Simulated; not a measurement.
# Calculations on Mg₆₅Si₃₂

Part 1: Relaxation

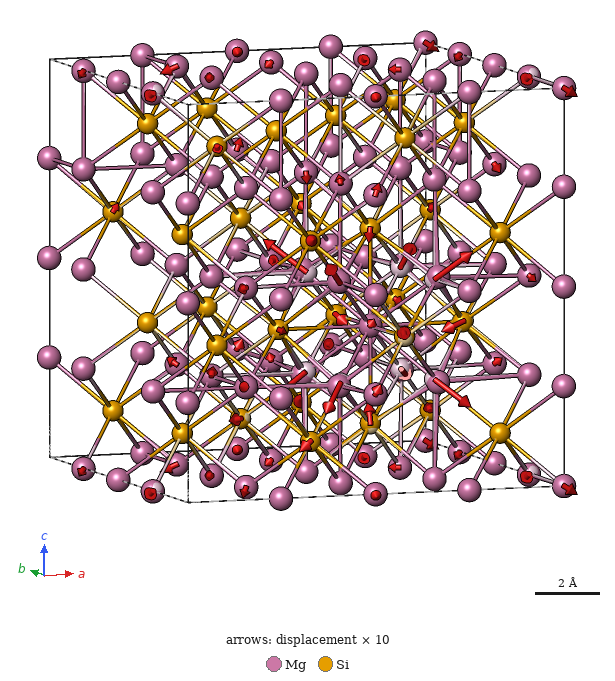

A relaxation of a defect cell of composition Mg₆₅Si₃₂. The starting structure is drawn faded, the final one solid; red arrows show the displacements, magnified 10 times.

The picture is a ball-and-stick view of the cell of the calculation (origin shifted), seen slightly off an axis.

Method: DFT, PBEsol, PAW, plane waves. Set-up: plane-wave cutoff 420 eV; k-point mesh 1 × 1 × 1; mesh shifted by (0.25, 0.25, 0.25); collinear spin; atoms relaxed in a fixed cell; force threshold 0.03 eV/Å; at most 80 steps.

> Atoms of which element are displaced furthest, and by how much?

Magnesium: up to 0.18 Å, against 0.10 Å for silicon.

> Describe the change and its energy.

After 3 geometry steps the energy has fallen by 0.890 eV per cell of the calculation. The largest force component goes from 0.79 to 0.025 eV/Å. A Mg atom moves most: 0.18 Å roughly along [−1 1 1]. Largest moves by element: Mg 0.18 Å, Si 0.10 Å. The lattice vectors keep their values. Some distances before and after: Mg–Mg 2.704 → 2.890 Å, Mg–Si 2.814 → 2.632 Å, Mg–Mg 2.723 → 2.882 Å, Mg–Mg 2.735 → 2.891 Å. Bond angles that change, for instance: Si–Mg–Si 106.4° → 109.9°, Si–Mg–Si 113.1° → 109.9°, Si–Mg–Si 107.2° → 109.9°. The program noted that the starting moments weren't kept. Cost: 6.4 s on 1 × NVIDIA GB200 with 8 threads of Arm Neoverse-V2, peak memory 2.2 GiB.

Part 2: Defect

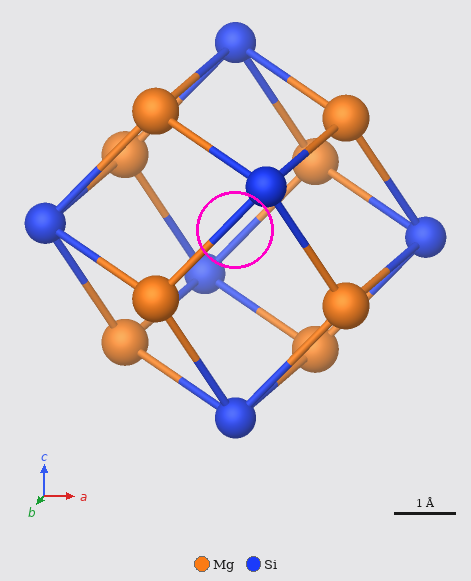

Perfect Mg₂Si. The picture is a ball-and-stick view of the atoms within 3.8 Å of one point, seen from a free direction.

Method: DFT, PBEsol, PAW, plane waves. (plane-wave cutoff 420 eV; k-point mesh 1 × 1 × 1; mesh shifted by (0.25, 0.25, 0.25); collinear spin) Fermi-Dirac smearing of 0.01 eV. A uniform background neutralises the charged cell. The axes drawn are those of the host's conventional cell.

An extra magnesium atom is put between the host's atoms (an interstitial) at the ringed place, in charge state +2. The supercell has 96 sites, and the atoms are relaxed at the host's cell.

**Predict the relaxed surroundings of the defect.**

The Mg atom starts at a place that has, in the undisturbed host, about 8 Mg at 2.74 Å, 6 Si at 3.16 to 3.17 Å around it and ends with 8 Mg at 2.90 to 2.91 Å, 6 Si at 3.07 to 3.08 Å. Of the host's atoms, a magnesium atom moves furthest from its site, by 0.17 Å. The cell ends without a net magnetic moment.

The relaxed defect, seen from the same direction:

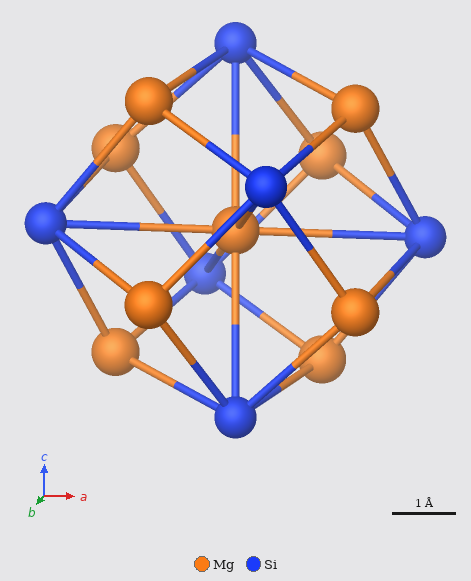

Limits of the set-up: the cell is charged, on a uniform background, and energies carry no finite-size correction.

Part 3: Defect

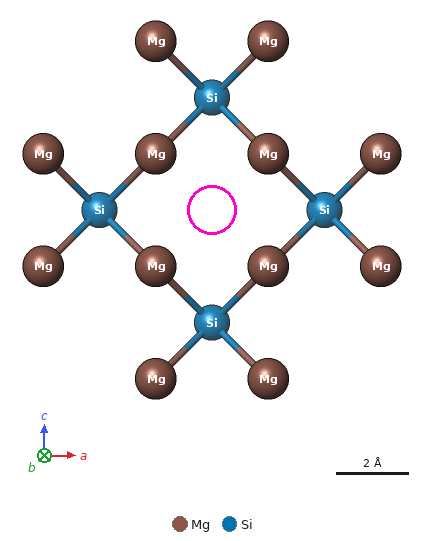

Perfect Mg2Si. A ball-and-stick model of the atoms within 6.0 Å of one point, in a slice 4.2 Å thick across the line of sight, seen along the b axis.

These are results of an electronic-structure code, DFT, PBEsol, PAW, plane waves, not measurements. Set-up: plane-wave cutoff 420 eV; k-point mesh 1 × 1 × 1; mesh shifted by (0.25, 0.25, 0.25); collinear spin. Fermi-Dirac smearing of 0.01 eV. The axes drawn are those of the host's conventional cell.

An extra magnesium atom is put between the host's atoms (an interstitial) at the ringed place, in charge state 0. The supercell has 96 sites, and the atoms are relaxed at the host's cell.

Predict the relaxed surroundings of the defect.

Answer. The Mg atom starts at a place that has, in the undisturbed host, about 8 Mg at 2.74 Å, 6 Si at 3.16 to 3.17 Å around it and ends with 8 Mg at 2.88 to 2.89 Å, 6 Si at 3.09 Å. Of the host's atoms, a magnesium atom moves furthest from its site, by 0.15 Å. The cell ends without a net magnetic moment.

The relaxed defect, seen from the same direction:

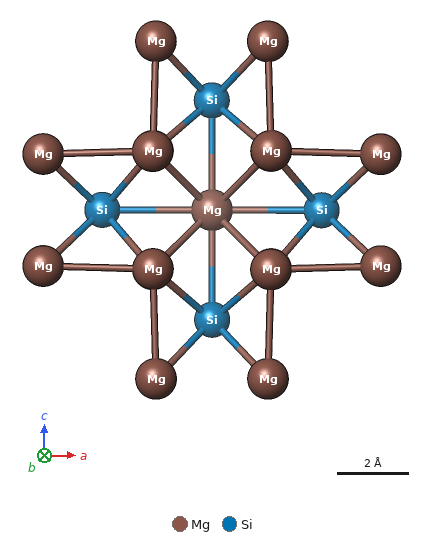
